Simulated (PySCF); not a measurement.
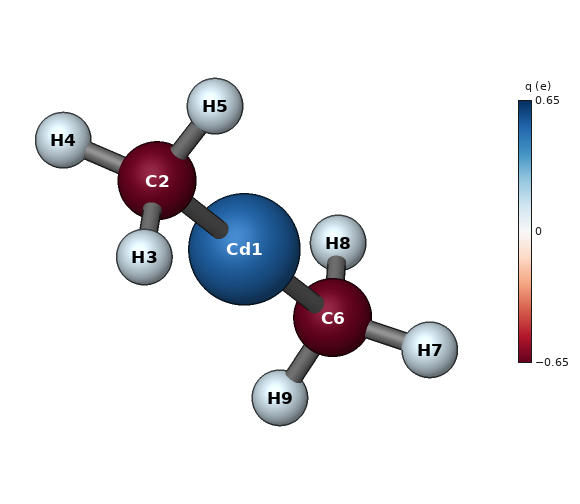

Atoms are coloured by their Mulliken charges. The computed structure is the end point of a PBE0-D3(BJ)/def2-SVP optimisation. No frequency run is at hand to confirm it as a minimum. Properties computed with PBE0/pcSseg-1 (def2-TZVP on Cd), gas phase, core potentials on Cd (PySCF 2.14.0).

List the Mulliken charges.

```tsv
atom	value (e)
Cd1	0.52
C2	−0.63
H3	0.12
H4	0.12
H5	0.12
C6	−0.63
H7	0.12
H8	0.12
H9	0.12
```

Mulliken values depend strongly on the basis set and can even reverse the polarity of a bond.

Time and hardware: the PBE0/pcSseg-1 Cd:def2-TZVP NMR shielding run behind this (9 atoms in its input) took 5.1 s of wall time on one thread (processor not recorded).
